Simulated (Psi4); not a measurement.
# Single-point calculation, with input and output: CuCl (part 1 of 2)

CuCl, multiplicity 3, SMILES [Cl][Cu], computed with MP3/cc-pVTZ, UHF (Psi4 1.11).

The geometry is that of the parent species in another charge or spin state. The geometry comes from this level: PBE0-D4/def2-TZVP.

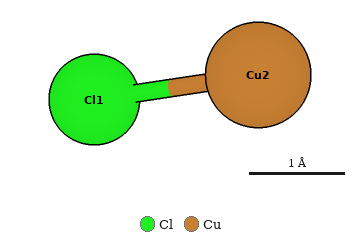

Fig. 1: The structure as given in the input (ball-and-stick view, seen at a tilt; atoms are numbered from 1 in the order of the input). Sticks mark near contacts. Bond lengths as drawn: Cl–Cu 2.08 Å.

The input (clcu.dat)
```
memory 1600 mb

molecule geom {
  0 3
  Cl
  Cu 1 r2

  r2 = 2.075996
  units angstrom
  symmetry c1
}

set reference uhf
set puream true
set e_convergence 1e-09
set d_convergence 1e-08
set scf_type pk
set num_frozen_docc 10
set maxiter 100
set mp_type conv
set soscf true
set soscf_start_convergence 0.001

e, wfn = energy('mp3/cc-pVTZ', return_wfn=True)
print_variables()
```

Machine: 1 thread of Intel Xeon @ 2.90GHz (Ice Lake), 64 GiB of memory available, shared host.

Command:
```bash
psi4 -n 1 clcu.dat clcu.out
```

Output
```
Psi4 1.11 release

   => Loading Basis Set <=

    Name: CC-PVTZ
    Role: ORBITAL
    Keyword: BASIS

         ---------------------------------------------------------
                                   SCF
                              UHF Reference
                        1 Threads,   1525 MiB Core
         ---------------------------------------------------------

  ==> Geometry <==

    Molecular point group: c1
    Full point group: C_inf_v

    Geometry (in Angstrom), charge = 0, multiplicity = 3:

       Center              X                  Y                   Z               Mass
    ------------   -----------------  -----------------  -----------------  -----------------
         CL           0.000000000000     0.000000000000    -1.334460276050    34.968852682000
         CU           0.000000000000     0.000000000000     0.741535723950    62.929597720000

  Running in c1 symmetry.

  Rotational constants: A = ************  B =      0.17401  C =      0.17401 [cm^-1]
  Rotational constants: A = ************  B =   5216.79359  C =   5216.79359 [MHz]
  Nuclear repulsion =  125.667084551372000

  Charge       = 0
  Multiplicity = 3
  Electrons    = 46
  Nalpha       = 24
  Nbeta        = 22

  ==> Algorithm <==

  SCF Algorithm Type is PK.
  DIIS enabled.
  MOM disabled.
  Fractional occupation disabled.
  Guess Type is SAD.
  Energy threshold   = 1.00e-09
  Density threshold  = 1.00e-08
  Integral threshold = 1.00e-12

  ==> Primary Basis <==

  Basis Set: CC-PVTZ
    Blend: CC-PVTZ
    Number of shells: 32
    Number of basis functions: 102
    Number of Cartesian functions: 123
    Spherical Harmonics?: true
    Max angular momentum: 4

  ==> Integral Setup <==

  Using in-core PK algorithm.
   Calculation information:
      Number of atoms:                   2
      Number of AO shells:              32
      Number of primitives:            276
      Number of atomic orbitals:       123
      Number of basis functions:       102

      Integral cutoff                 1.00e-12
      Number of threads:                 1

  Performing in-core PK
  Using 27599262 doubles for integral storage.
  We computed 139619 shell quartets total.
  Whereas there are 139656 unique shell quartets.

  ==> DiskJK: Disk-Based J/K Matrices <==

    J tasked:                  Yes
    K tasked:                  Yes
    wK tasked:                  No
    Memory [MiB]:             1144
    Schwarz Cutoff:          1E-12

  Minimum eigenvalue in the overlap matrix is 6.3358444844E-04.
  Reciprocal condition number of the overlap matrix is 1.4857235497E-04.
    Using symmetric orthogonalization.

  ==> Pre-Iterations <==

  SCF Guess: Superposition of Atomic Densities via on-the-fly atomic UHF (no occupation information).

   -------------------------
    Irrep   Nso     Nmo
   -------------------------
     A        102     102
   -------------------------
    Total     102     102
   -------------------------

  ==> Iterations <==

                        Total Energy        Delta E     RMS |[F,P]|

   @UHF iter SAD: -2095.10028060662489   -2.09510e+03   0.00000e+00
   @UHF iter   1: -2095.54396572190990   -4.43685e-01   4.08203e-02 DIIS/ADIIS
   @UHF iter   2: -2059.70678677409478    3.58372e+01   7.64056e-02 DIIS/ADIIS
   @UHF iter   3: -2098.26848284567222   -3.85617e+01   8.06783e-03 DIIS/ADIIS
   @UHF iter   4: -2098.39326290472582   -1.24780e-01   2.53520e-03 DIIS/ADIIS
   @UHF iter   5: -2098.41133256094417   -1.80697e-02   3.85611e-04 DIIS/ADIIS
   @UHF iter   6: -2098.41373136897937   -2.39881e-03   3.36154e-04 SOSCF, nmicro=5
   @UHF iter   7: -2098.41122049028490    2.51088e-03   2.42518e-04 SOSCF, nmicro=5
   @UHF iter   8: -2098.41408380828943   -2.86332e-03   2.00647e-04 SOSCF, nmicro=5
   @UHF iter   9: -2098.40970964868438    4.37416e-03   3.63210e-04 SOSCF, nmicro=5
   @UHF iter  10: -2098.41273641884800   -3.02677e-03   1.64654e-04 SOSCF, nmicro=5
   @UHF iter  11: -2098.48845837648969   -7.57220e-02   1.91135e-03 SOSCF, nmicro=5
   @UHF iter  12: -2098.52076111401038   -3.23027e-02   2.20618e-04 DIIS/ADIIS
   @UHF iter  13: -2098.51457464415944    6.18647e-03   1.33266e-03 SOSCF, nmicro=5
   @UHF iter  14: -2098.52103865132085   -6.46401e-03   1.32639e-04 DIIS/ADIIS
   @UHF iter  15: -2098.51936722685923    1.67142e-03   7.59905e-04 SOSCF, nmicro=5
   @UHF iter  16: -2098.52124359518575   -1.87637e-03   3.18461e-05 SOSCF, nmicro=5
   @UHF iter  17: -2098.52125271884415   -9.12366e-06   1.71501e-06 SOSCF, nmicro=5
   @UHF iter  18: -2098.52125272777766   -8.93351e-09   8.89757e-08 SOSCF, nmicro=5
   @UHF iter  19: -2098.52125272781359   -3.59250e-11   8.05174e-09 SOSCF, nmicro=conv
  Energy and wave function converged.

  ==> Post-Iterations <==

   @Spin Contamination Metric:   3.285020903E-03
   @S^2 Expected:                2.000000000E+00
   @S^2 Observed:                2.003285021E+00
   @S   Expected:                1.000000000E+00
   @S   Observed:                1.000000000E+00

    Orbital Energies [Eh]
    ---------------------

    Alpha Occupied:

       1A   -329.080979     2A   -104.797176     3A    -41.152580
       4A    -35.961655     5A    -35.959844     6A    -35.918315
       7A    -10.524274     8A     -7.991952     9A     -7.989977
      10A     -7.989173    11A     -5.364741    12A     -3.702022
      13A     -3.701232    14A     -3.614879    15A     -1.062727
      16A     -0.891224    17A     -0.828767    18A     -0.800118
      19A     -0.799038    20A     -0.787000    21A     -0.505393
      22A     -0.446351    23A     -0.442589    24A     -0.311697

    Alpha Virtual:

      25A      0.039319    26A      0.044660    27A      0.099966
      28A      0.112421    29A      0.223019    30A      0.231290
      31A      0.323241    32A      0.443752    33A      0.482726
      34A      0.482905    35A      0.496746    36A      0.507913
      37A      0.545543    38A      0.547167    39A      0.598704
      40A      0.711491    41A      0.711496    42A      0.745805
      43A      0.781954    44A      0.874491    45A      0.878686
      46A      1.035550    47A      1.056817    48A      1.063046
      49A      1.313991    50A      2.118625    51A      2.138909
      52A      2.150223    53A      2.209806    54A      2.210766
      55A      2.285995    56A      2.286046    57A      2.344795
      58A      2.348200    59A      2.427682    60A      2.427684
      61A      2.434642    62A      2.434642    63A      2.468866
      64A      2.561747    65A      2.574911    66A      2.626823
      67A      2.628697    68A      2.632350    69A      3.136341
      70A      3.774224    71A      3.775013    72A      3.791480
      73A      3.791570    74A      3.850691    75A      3.895936
      76A      3.941290    77A      4.252748    78A      4.550321
      79A      4.602959    80A      4.885634    81A      5.249167
      82A      8.353383    83A      8.357283    84A      8.357614
      85A      8.424029    86A      8.739996    87A     14.143765
      88A     14.144310    89A     14.156467    90A     14.198376
      91A     14.200192    92A     14.229081    93A     14.299796
      94A     14.325184    95A     14.332272    96A     14.358498
      97A     14.360070    98A     14.371540    99A     14.400538
     100A     14.400644   101A     14.408085   102A     14.412831

    Beta Occupied:

       1A   -329.077777     2A   -104.795793     3A    -41.109019
       4A    -35.908219     5A    -35.906095     6A    -35.902739
       7A    -10.522719     8A     -7.988589     9A     -7.988013
      10A     -7.987689    11A     -5.254173    12A     -3.585992
      13A     -3.526051    14A     -3.525025    15A     -1.050925
      16A     -0.806419    17A     -0.752253    18A     -0.751068
      19A     -0.729400    20A     -0.480706    21A     -0.446146
      22A     -0.440350

    Beta Virtual:

      23A      0.003257    24A      0.071076    25A      0.072942
      26A      0.117249    27A      0.150182    28A      0.153582
      29A      0.256299    30A      0.257147    31A      0.367326
      32A      0.458671    33A      0.503614    34A      0.503853
      35A      0.537525    36A      0.549151    37A      0.549357
      38A      0.599621    39A      0.620900    40A      0.716498
      41A      0.716520    42A      0.769106    43A      0.810189
      44A      0.891588    45A      0.896138    46A      1.067933
      47A      1.075452    48A      1.092028    49A      1.331685
      50A      2.155464    51A      2.168971    52A      2.226824
      53A      2.231295    54A      2.232582    55A      2.290971
      56A      2.291109    57A      2.353437    58A      2.357826
      59A      2.430495    60A      2.430496    61A      2.435894
      62A      2.435894    63A      2.476937    64A      2.584577
      65A      2.603465    66A      2.633015    67A      2.634582
      68A      2.644814    69A      3.160601    70A      3.805196
      71A      3.805452    72A      3.849643    73A      3.849886
      74A      3.910012    75A      3.950858    76A      3.981916
      77A      4.291962    78A      4.596556    79A      4.617304
      80A      4.923132    81A      5.254023    82A      8.380315
      83A      8.381339    84A      8.447154    85A      8.522742
      86A      8.759441    87A     14.218086    88A     14.223555
      89A     14.257653    90A     14.270720    91A     14.273452
      92A     14.302725    93A     14.356817    94A     14.405452
      95A     14.406081    96A     14.406630    97A     14.410395
      98A     14.419472    99A     14.425222   100A     14.425417
     101A     14.426508   102A     14.428193

    Final Occupation by Irrep:
              A
    DOCC [    22 ]
    SOCC [     2 ]
    NA   [    24 ]
    NB   [    22 ]

  @UHF Final Energy: -2098.52125272781359

   => Energetics <=

    Nuclear Repulsion Energy =            125.6670845513719996
    One-Electron Energy =               -3169.2178136165366595
    Two-Electron Energy =                 945.0294763373515252
    Total Energy =                      -2098.5212527278135894

  UHF NO Occupations:
  HONO-2 :   22  A 1.9995504
  HONO-1 :   23  A 1.0000000
  HONO-0 :   24  A 1.0000000
  LUNO+0 :   25  A 0.0004496
  LUNO+1 :   26  A 0.0003615
  LUNO+2 :   27  A 0.0003407
  LUNO+3 :   28  A 0.0001539

Computation Completed

Properties will be evaluated at   0.000000,   0.000000,   0.000000 [a0]

Properties computed using the SCF density matrix

 Multipole Moments:

 ------------------------------------------------------------------------------------
     Multipole            Electronic (a.u.)      Nuclear  (a.u.)        Total (a.u.)
 ------------------------------------------------------------------------------------

 L = 1.  Multiply by 2.5417464519 to convert [e a0] to [Debye]
 Dipole X            :          0.0000000            0.0000000            0.0000000
 Dipole Y            :         -0.0000000            0.0000000           -0.0000000
 Dipole Z            :          3.2201138           -2.2323121            0.9878017
 Magnitude           :                                                    0.9878017

 ------------------------------------------------------------------------------------

	total time  =        198 seconds =       3.30 minutes
 MINTS: Wrapper to libmints.

   Calculation information:
      Number of threads:                 1
      Number of atoms:                   2
      Number of AO shells:              32
      Number of SO shells:              32
      Number of primitives:            276
      Number of atomic orbitals:       123
      Number of basis functions:       102

      Number of irreps:                  1
      Integral cutoff                 1.00e-12
      Number of functions per irrep: [ 102 ]

 OEINTS: Overlap, kinetic, potential, dipole, and quadrupole integrals
         stored in file 35.

      Computing two-electron integrals...done
      Computed 2514941 non-zero two-electron integrals.
        Stored in file 33.
```

Cost: the Psi4 run behind this (2 atoms in its input) took 5.7 min (wall time) on one thread of Intel Xeon Platinum 8375C (Ice Lake). The machine was shared, so the time is rough.
